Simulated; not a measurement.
## GaS/GaS (GaSe type bilayer): band gap by G0W0 on PBE

How far does one-shot GW move the PBE gap of GaS/GaS (GaSe type bilayer)?

Program: an electronic-structure code. Level of theory: PBE, then G0W0 on it, plane waves, PAW. Results are calculated unless marked as measured.

**1. The starting structure**

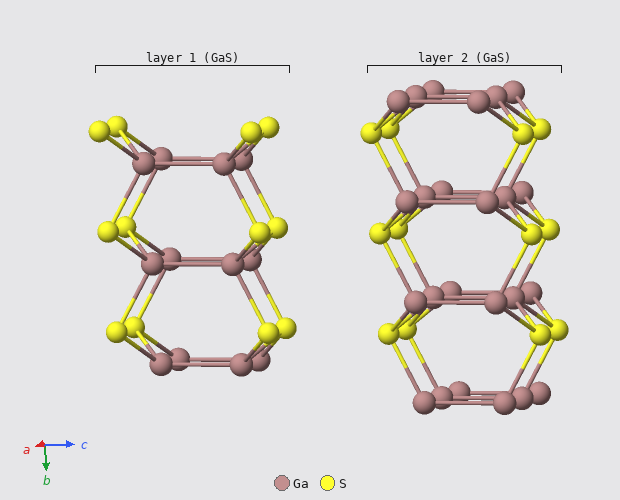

The starting structure, seen from the side, with the c axis across the page (gallium pink, sulfur yellow). 2×3×1 cells are drawn. Some periodic images of atoms are drawn too.

The cell holds 8 atoms: 4 Ga and 4 S. Cell: a = 3.591 Å, b = 3.591 Å, c = 49.100 Å, α = 90.0°, β = 90.0°, γ = 120.0°. Regions: layer 1 (GaS), 4 atoms (2 Ga and 2 S); layer 2 (GaS), 4 atoms (2 Ga and 2 S). Vacuum lies along c.

The structure was relaxed with PBE-D3(BJ). The runs that relaxed it are not among those shown. The Coulomb interaction is cut off across the vacuum.

**2. The PBE band structure**

The cheap functional maps the bands first; the places of the edges decide which points the dearer methods must see.

This step: DFT, PBE, plane waves, PAW; PAW set soft_1.

The input, input.yaml:

```yaml
crystal:
  lattice:
    - [3.5909812061, 0.0, 0.0]
    - [-1.795490603, 3.109880949, 0.0]
    - [0.0, 0.0, 49.1]
  atoms:
    - { symbol: Ga, position: [0.3333333333, 0.6666666667, 0.4404064274] }
    - { symbol: Ga, position: [0.3333333333, 0.6666666667, 0.3905247651] }
    - { symbol: S, position: [0.6666666667, 0.3333333333, 0.4626274404] }
    - { symbol: S, position: [0.6666666667, 0.3333333333, 0.3682742222] }
    - { symbol: Ga, position: [0.0, 0.0, 0.6094752349] }
    - { symbol: Ga, position: [0.0, 0.0, 0.5595935726] }
    - { symbol: S, position: [0.6666666667, 0.3333333333, 0.6317257778] }
    - { symbol: S, position: [0.6666666667, 0.3333333333, 0.5373725596] }
  periodic: [true, true, false]
kpoints:
  mp_grid: { grid: [6, 6, 1] }
  band_path:
    path:
      - [0, 0, 0]
      - [0.5, 0, 0]
      - [0.3333333333333, 0.3333333333333, 0]
      - [0, 0, 0]
    npoints: 10
hamiltonian:
  xc: pbe
  pseudopotentials: { kind: paw, paw: { folder: soft_1 } }
scf:
  occupations: { method: fermi_dirac, width: 0.02 }
  n_extra_bands: 6
output:
  eigenvalues: true
  write_density: true
  write_potential: true
  elf: true
  volumetric_format: npy
```

Run with:

```console
dft run input.yaml --threads 4 --pin off --max-ram 17510MiB --backend cpu --events-out ev --progress --plain --runs-dir out
```

Numbers of over 12 decimals in the logs are rounded to 6 here.

The program printed:

```text
scf.n_extra_bands = 6 over 38 filled bands (N_el = 76.0): the run solves 44 bands
Engine: dft, aarch64-unknown-linux-gnu
Pseudopotentials: kind: paw
Pseudopotential: Ga, paw, valence charge 13, recommended cutoff 420 eV (normal), soft_1/Ga.paw
Pseudopotential: S, paw, valence charge 6, recommended cutoff 420 eV (normal), soft_1/S.paw
Functional definition: PBE
  parameter kappa = 0.804
  parameter beta = 0.066725
  exchange = pbe_x(kappa = kappa, mu = beta*pi^2/3)
  correlation = pbe_c(beta = beta)
Crystal: 8 atoms, lattice volume = 548.325 Å³
Basis set: ecut = 420 eV, 10533 PW (Γ)
Bands: 44, of which v1, the nominal top of the filled ones, is band 38 counted from 1 (37 counted from 0)
Symmetry: 12 space group operations
Space group: P-3m1 (ITA 164), of the structure as read, at distance tolerance 8.2e-5 Å
k-points: 7 of 36
Non-local potential: Ga, projectors of the file, l = 0: 2, l = 1: 2, l = 2: 3, l = 3: 1
Non-local potential: S, projectors of the file, l = 0: 2, l = 1: 2, l = 2: 1
PAW form: soft (Blöchl's): semilocal exchange-correlation on the pseudo side does not see the compensation charge
PAW one-centre angular grid: Ga, 590 points (default); XC on 64 Gauss nodes
PAW one-centre angular grid: S, 110 points (default); XC on 64 Gauss nodes
Initial density: superposition of atomic densities (neutral atoms: chi_scale 0, normalization atom)
Initial wavefunctions: pseudopotential atomic-orbital guess
Functional: x = pbe(κ = 0.804, μ = 0.219515), c = pbe(β = 0.066725)
SCF iter   1: F=—  HF=-18746.431055 eV  |F-HF|=—  |Δ(HF+E_count)|=         —  Δρ=2.46e-2  dr2=3.80e0  ethr=3.10e-3  ⟨swp⟩=12.4  Hψ=1845  notcnv=0
preconditioner: auto → Resta (q_TF=auto, 1.963 Å⁻¹)  ε∞=2.1  [insulator: Δε(μ)=2.436 eV  Ē_g=13.327 eV  σ=0.020 eV  W_gap=1.00  n_scr=30 (ndim 8)  ℏωp=13.8 eV  f_vac=0.661  D(μ)=0.00/eV (n_scr^D=0)  ε∞_Penn≈2.1  vacuum switching on, ρ_ref=1.3e-2 e/Å³]
SCF iter   2: F=—  HF=-18745.609146 eV  |F-HF|=—  |Δ(HF+E_count)|=   8.22e-1  Δρ=1.30e-2  dr2=7.34e-1  ethr=3.10e-3  ⟨swp⟩=5.0  Hψ=810  notcnv=0  defer=14
SCF iter   3: F=—  HF=-18745.557940 eV  |F-HF|=—  |Δ(HF+E_count)|=   5.12e-2  Δρ=5.63e-3  dr2=1.67e-1  ethr=9.66e-4  ⟨swp⟩=4.3  Hψ=666  notcnv=0  defer=14
SCF iter   4: F=—  HF=-18745.546394 eV  |F-HF|=—  |Δ(HF+E_count)|=   1.15e-2  Δρ=1.57e-3  dr2=9.40e-3  ethr=2.20e-4  ⟨swp⟩=3.7  Hψ=732  notcnv=0  defer=14
SCF iter   5: F=—  HF=-18745.547026 eV  |F-HF|=—  |Δ(HF+E_count)|=   6.33e-4  Δρ=3.40e-4  dr2=5.77e-4  ethr=1.24e-5  ⟨swp⟩=2.6  Hψ=665  notcnv=0  defer=14
SCF iter   6: F=—  HF=-18745.546869 eV  |F-HF|=—  |Δ(HF+E_count)|=   1.57e-4  Δρ=1.50e-4  dr2=2.43e-4  ethr=7.59e-7  ⟨swp⟩=3.0  Hψ=759  notcnv=0  defer=14
SCF iter   7: F=—  HF=-18745.546983 eV  |F-HF|=—  |Δ(HF+E_count)|=   1.14e-4  Δρ=9.29e-5  dr2=3.33e-4  ethr=3.20e-7  ⟨swp⟩=3.1  Hψ=618  notcnv=0  defer=14
SCF iter   8: F=—  HF=-18745.546956 eV  |F-HF|=—  |Δ(HF+E_count)|=   2.71e-5  Δρ=2.52e-5  dr2=1.16e-5  ethr=3.20e-7  ⟨swp⟩=2.7  Hψ=408  notcnv=0  defer=14
SCF iter   9: F=—  HF=-18745.546978 eV  |F-HF|=—  |Δ(HF+E_count)|=   2.22e-5  Δρ=1.47e-5  dr2=1.14e-6  ethr=1.53e-8  ⟨swp⟩=3.3  Hψ=703  notcnv=0  defer=14
SCF iter  10: F=-18745.546978 eV  HF=-18745.546978 eV  |F-HF|=3.20e-8  |Δ(HF+E_count)|=   2.34e-7  Δρ=2.58e-6  dr2=4.60e-8  ethr=1.32e-10  ⟨swp⟩=14.6  Hψ=1739  notcnv=0
SCF 1 converged in 10 iterations: F = -18745.546978 eV  dr2 = 4.60e-8
  greatest PAW one-centre occupation: 0.995 electrons in one spin orbital (limit 2), on the Ga atom at site 4 (counted from 0), in its partial waves of l = 2
NSCF: frozen V_eff on 31 k-points
WARN: The output density's exchange-correlation potential varies sharply where the density is thin. Do not read a vacuum level from v_tot or v_xc, or from such a field of the output density. On a cell that repeats whose density bears no net charge and no dipole along the vacuum's axis use v_es (v_loc + v_h of the components); under efield.dipole_correction with no amplitude use v_es + v_field, which holds any externa [...]
SCF converged after 10 iterations
Free energy (F): -18745.546978 eV
Harris-Foulkes:  -18745.546978 eV  (|F-HF|=3.20e-8)
Internal energy: -18745.546978 eV  (E = F + TS)
E sigma→0 (E₀):  -18745.546978 eV
Fermi energy:    -4.925232 eV
--- Per-component energies (eV) ---
  E_band       = -1218.481763
  E_kinetic    = 867.667016
  E_local      = -340609.096377  (includes V_loc(G=0)·N_el)
  E_nonlocal   = -233.469855
  E_hartree    = 170488.055197
  E_xc         = -607.491139
  E_vxc        = -552.668788  (∫ρ·V_xc dr)
  E_paw        = -10400.442747  (= ΣΔE_a)
  E_vpaw       = -1667.039860  (= ΣTr[D̂ρ^β])
  E_aug_tail   = -0.000837  (compensation charges beyond the density's cutoff)
  E_ewald      = 161749.231766
  E_smearing   = -0.000000  (= −TS)
  E_closure    = 0.000000  (closes the sum)
  Σ components = -18745.546978   (vs F -18745.546978, Δ=0.00e0)
--- Band table (eV; the first three rows and the last of 7) ---
  k-point 0: bands = [... 34 lower, -6.9800, -6.9800, -6.6123, -6.1023, -3.7567, -3.5081, -2.6287, -2.5739, ... 2 higher]
  k-point 1: bands = [... 34 lower, -7.3542, -7.3308, -6.4560, -6.0510, -2.7803, -2.6332, -2.3795, -2.3202, ... 2 higher]
  k-point 2: bands = [... 34 lower, -7.9339, -7.9083, -6.8035, -6.5836, -3.5808, -3.4279, -3.0471, -3.0212, ... 2 higher]
  k-point 6: bands = [... 34 lower, -7.9621, -7.6260, -7.6260, -7.6225, -3.5347, -3.5347, -2.3816, -2.3816, ... 2 higher]
```

It took 18 s on 4 threads of Arm Neoverse N1, shared host; peak memory 1 GiB.

This step gave:

```
filled bands                    : 38
gap                             : 2.227 eV
valence top at                  : k = (0.067, 0.067, 0.000)
conduction bottom at            : M
least direct gap                : 2.346 eV
cell height                     : 49.10 Å
thickness between outer atoms   : 12.94 Å
ionisation potential (top face) : 6.040 eV
electron affinity (top face)    : 3.813 eV
```

The gap is indirect, with the least direct gap 0.12 eV higher.

Electronic bands along the path, in eV, zero at the top of the highest nominally filled band:

| point | band 35 | band 36 | band 37 | band 38 | band 39 | band 40 | band 41 | band 42 |
| --- | --- | --- | --- | --- | --- | --- | --- | --- |
| Γ | -0.94 | -0.94 | -0.57 | -0.06 | 2.28 | 2.53 | 3.41 | 3.47 |
| M | -2.12 | -1.90 | -1.45 | -1.38 | 2.23 | 2.36 | 2.53 | 2.61 |
| K | -1.92 | -1.59 | -1.59 | -1.58 | 2.50 | 2.50 | 3.66 | 3.66 |
| Γ | -0.94 | -0.94 | -0.57 | -0.06 | 2.28 | 2.53 | 3.41 | 3.47 |

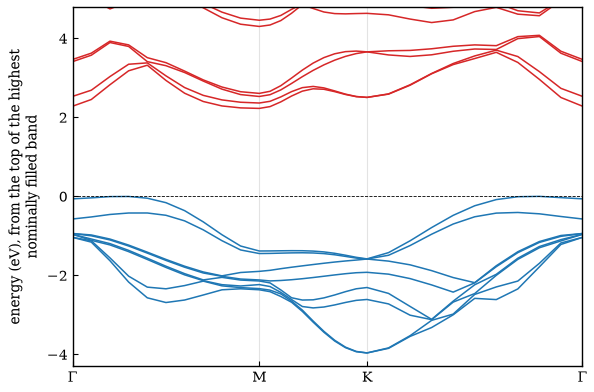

Electronic bands along the path; lines of filled and empty bands in two colours.

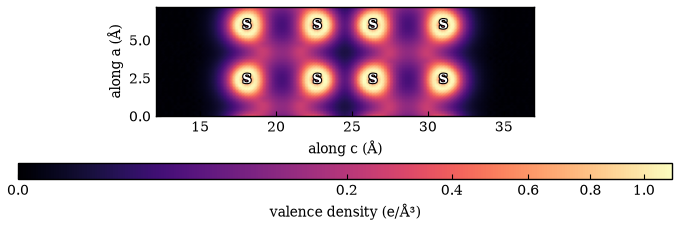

Valence density in the ca plane at fractional y = 0.333, with atoms of S within 0.2 Å of it. It is the smooth field of the valence electrons, not physical close to the nuclei. The colour scale is stretched toward low values. The far vacuum is left out of the map.

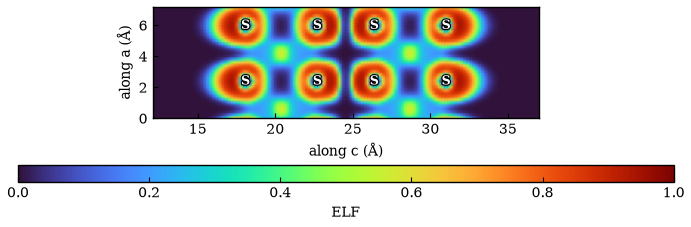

ELF in the ca plane at fractional y = 0.333, with atoms of S within 0.2 Å of it. It is the smooth field of the valence electrons, not physical close to the nuclei. The far vacuum is left out of the map.

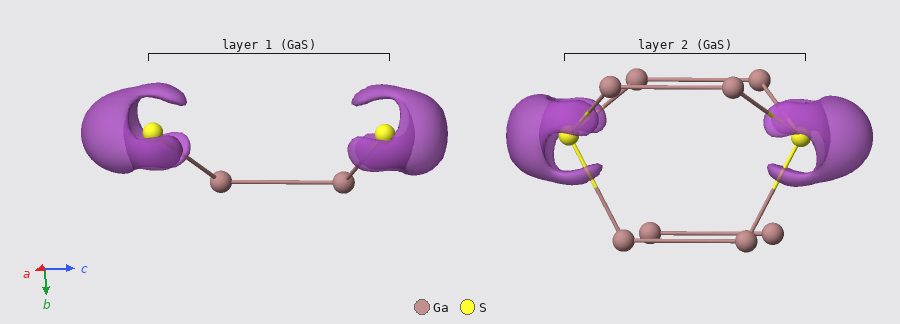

Surface of ELF = 0.85.

**3. G0W0 on the 6×6×1 mesh**

G0W0 replaces the xc potential by the self-energy, built once from these orbitals. Only a window of levels is corrected, while the sums run over the empty bands that the input names. This step takes PAW set soft_1 files.

This step: G0W0 on PBE, plane waves, PAW; PAW set soft_1.

input.yaml, the sections that differ from step 2:

```yaml
kpoints:
  mp_grid: { grid: [6, 6, 1] }
scf:
  occupations: { method: fixed }
  convergence: { dr2_threshold: 1.0e-10 }
gw:
  n_empty_bands: 507
  ecut_chi: 55.0
  qp_bands: [v2, c2]
  qp_kpoints: band_edges
  screening: { model: contour_deformation }
# crystal, hamiltonian: as in step 2
# output: removed
```

The program printed:

```text
[...]
Crystal: 8 atoms, lattice volume = 548.325 Å³
Basis set: ecut = 420 eV, 10533 PW (Γ)
Bands: 46, of which v1, the nominal top of the filled ones, is band 38 counted from 1 (37 counted from 0)
Symmetry: 12 space group operations
[...]
k-points: 7 of 36
[...]
SCF iter   1: F=—  HF=-18746.427304 eV  |F-HF|=—  |Δ(HF+E_count)|=         —  Δρ=2.46e-2  dr2=3.79e0  ethr=3.10e-3  ⟨swp⟩=7.0  Hψ=1479  notcnv=0  defer=39
[...]
SCF iter  13: F=-18745.546978 eV  HF=-18745.546978 eV  |F-HF|=1.82e-10  |Δ(HF+E_count)|=  1.96e-10  Δρ=5.41e-8  dr2=1.82e-11  ethr=1.00e-12  ⟨swp⟩=3.6  Hψ=967  notcnv=0
SCF 1 converged in 13 iterations: F = -18745.546978 eV  dr2 = 1.82e-11
[...]
NSCF: frozen V_eff on 7 k-points
G₀W₀ screening: q 1/7
[... further progress lines ...]
SCF converged after 13 iterations
Free energy (F): -18745.546978 eV
[...]
Internal energy: -18745.546978 eV  (E = F + TS)
E sigma→0 (E₀):  -18745.546978 eV
Fermi energy:    -6.051063 eV
[...]
--- Band table (eV; the first three rows and the last of 7) ---
  k-point 0: bands = [... 34 lower, -6.9800, -6.9800, -6.6124, -6.1024, -3.7568, -3.5081, -2.6288, -2.5740, ... 4 higher]
  k-point 1: bands = [... 34 lower, -7.3543, -7.3309, -6.4560, -6.0511, -2.7803, -2.6332, -2.3795, -2.3203, ... 4 higher]
  k-point 2: bands = [... 34 lower, -7.9339, -7.9083, -6.8035, -6.5836, -3.5809, -3.4279, -3.0471, -3.0213, ... 4 higher]
  k-point 6: bands = [... 34 lower, -7.9622, -7.6261, -7.6261, -7.6225, -3.5347, -3.5347, -2.3817, -2.3817, ... 4 higher]
  ° read free of the cell's end (the report's vacuum.weakly_bound_levels)
--- G₀W₀: contour deformation, 6 samples at zero and on the imaginary axis and 2 off it, 36 q-points, 507 empty bands' worth ---
  eigenvalues of the whole cell's RPA ε∞ on this k-mesh (on a slab, of 1 + 4πα/V) = 1.2522, 2.8613, 2.8613; static W/v taken at q = 0 is 0.477820
  bands read: the sum over 545 bands ends inside a degenerate multiplet in 1 slot, whose members it reads at an even weight; the widest, k=0: bands 545 to 546 (counted from 1) at 1/2 each
  gw.qp_kpoints: band_edges: 7 of 7 stored k-points solved, in 2 passes; an edge of the gap read off the rows below is read off those points alone
    ik  band        ε_KS         Σx   Σc(E_QP)       V_xc       Z   E_QP_lin       E_QP  E_QP is
     0    37     -6.6124   -16.1984     1.7943   -13.7646  0.7606    -7.2590    -7.2518  root
     0    38     -6.1024   -16.7661     1.6511   -14.6000  0.7642    -6.6213    -6.6175  root
     0    39     -3.7568   -10.0703    -3.3682   -14.3010  0.7889    -2.8845    -2.8943  root
     0    40     -3.5081   -10.3371    -3.4518   -14.7290  0.7841    -2.5554    -2.5681  root
     1    37     -6.4560   -16.4717     1.7800   -14.0886  0.7621    -7.0651    -7.0591  root
     1    38     -6.0511   -16.9968     1.6846   -14.8005  0.7645    -6.5665    -6.5627  root
     1    39     -2.7803   -10.4794    -3.5696   -15.0387  0.7769    -1.7745    -1.7906  root
     1    40     -2.6332   -10.5174    -3.6346   -15.1821  0.7743    -1.5845    -1.6032  root
     2    37     -6.8035   -16.6359     1.8236   -14.2214  0.7599    -7.4005    -7.3945  root
     2    38     -6.5836   -16.7873     1.7388   -14.5042  0.7624    -7.1326    -7.1279  root
     2    39     -3.5809    -7.5905    -3.3743   -11.5052  0.7918    -3.0364    -3.0404  root
     2    40     -3.4279    -7.9009    -3.3941   -11.8820  0.7883    -2.8360    -2.8410  root
     3    37     -7.4867   -16.0484     1.8902   -13.5096  0.7566    -8.1437    -8.1352  root
     3    38     -7.4225   -16.0199     1.8730   -13.5131  0.7576    -8.0643    -8.0564  root
     3    39     -3.8132    -8.2058    -3.2507   -11.9603  0.7900    -3.3061    -3.3094  root
     3    40     -3.6768    -8.5541    -3.2505   -12.3801  0.7868    -3.0968    -3.1014  root
     4    37     -6.5565   -16.7573     1.8034   -14.3749  0.7613    -7.1411    -7.1356  root
     4    38     -6.2774   -17.0935     1.7350   -14.8388  0.7634    -6.8012    -6.7971  root
     4    39     -2.5508    -8.1288    -3.5386   -12.3116  0.7805    -1.8994    -1.9065  root
     4    40     -2.4848    -8.2788    -3.5725   -12.5201  0.7780    -1.8080    -1.8160  root
     5    37     -7.2339   -16.3488     1.8664   -13.8615  0.7587    -7.8619    -7.8548  root
     5    38     -7.1057   -16.5003     1.8466   -14.0594  0.7599    -7.7062    -7.7000  root
     5    39     -3.2051    -8.1899    -3.2980   -11.9967  0.7836    -2.6925    -2.6963  root
     5    40     -3.1361    -8.3395    -3.2943   -12.1587  0.7822    -2.6071    -2.6112  root
     6    37     -7.6261   -15.8814     1.7959   -13.4343  0.7626    -8.2851    -8.2773  root
     6    38     -7.6225   -18.1349     2.6462   -14.9204  0.7369    -8.1984    -8.1909  root
     6    39     -3.5347    -7.3592    -3.2510   -11.0448  0.7883    -3.0974    -3.1001  root
     6    40     -3.5347    -7.3592    -3.2510   -11.0448  0.7883    -3.0974    -3.1001  root
```

Run time: 12 min. Hardware: 4 threads; peak memory 4.4 GiB; 45 min of CPU time.

This step gave:

```
bands summed                                 : 545
plane waves in the screening matrix          : 503
q-points in the mesh                         : 36
G0W0 gap on the mesh                         : 3.253 eV
k of the valence top                         : 0, 0.1667, 0
k of the conduction bottom                   : 0, -0.5, 0
starting gap on the mesh                     : 2.238 eV
Z at the valence top                         : 0.7645
Z at the conduction bottom                   : 0.7900
least direct G0W0 gap on the computed points : 3.723 eV
```

The gap on the mesh goes from 2.24 eV to 3.25 eV, a correction of +1.02 eV. Between the two edge states, bare exchange in place of the xc potential would open the gap by 5.95 eV, and correlation takes back 4.94 eV.

Limits: finite bands, cutoff and mesh; coarse mesh for a sheet; no spin-orbit coupling. v1 is the top filled band, c1 the lowest empty one. The levels before and after the correction (eV, zero at the valence-band top of each column):

|  | conduction bottom | valence top |
| --- | --- | --- |
| Kohn-Sham | 2.24 | 0.00 |
| G0W0 | 3.25 | 0.00 |

|  | level | occupation | energy (eV) |
| --- | --- | --- | --- |
| Kohn-Sham | (0 0.167 0) v2 | 2 | -0.405 |
| Kohn-Sham | (0 0.167 0) v1 | 2 | 0.000 |
| Kohn-Sham | (0 0.167 0) c1 | 0 | 3.271 |
| Kohn-Sham | (0 0.167 0) c2 | 0 | 3.418 |
| Kohn-Sham | (0 -0.5 0) v2 | 2 | -1.436 |
| Kohn-Sham | (0 -0.5 0) v1 | 2 | -1.371 |
| Kohn-Sham | (0 -0.5 0) c1 | 0 | 2.238 |
| Kohn-Sham | (0 -0.5 0) c2 | 0 | 2.374 |
| G0W0 | (0 0.167 0) v2 | 2 | -0.496 |
| G0W0 | (0 0.167 0) v1 | 2 | 0.000 |
| G0W0 | (0 0.167 0) c1 | 0 | 4.772 |
| G0W0 | (0 0.167 0) c2 | 0 | 4.959 |
| G0W0 | (0 -0.5 0) v2 | 2 | -1.572 |
| G0W0 | (0 -0.5 0) v1 | 2 | -1.494 |
| G0W0 | (0 -0.5 0) c1 | 0 | 3.253 |
| G0W0 | (0 -0.5 0) c2 | 0 | 3.461 |

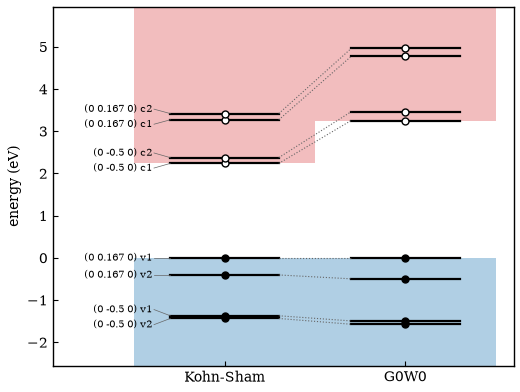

Levels before and after the correction. Shaded: valence and conduction bands. Filled marks are occupied levels, open marks empty ones.

(Part 1 of 2 ends here.)

[Paths, hosts, dates, memory and timing lines, banners, echoed tables and standing remarks are left out of the program output.]

[Logs are printed without paths, hosts, clocks, repeated set-up lines and the standing remarks that a program may print on its own settings, such as how far it seeks lower states.]

[Runs of the session that timed out or met a known fault of the program may be left out.]

[Cells called generated may have been cut or substituted from an entry of the Crystallography Open Database or the Materials Project.]

[Hosts, paths, dates, database ids (printed as entryN), source tags and the programs' standing remarks are cut or masked in the printed files.]
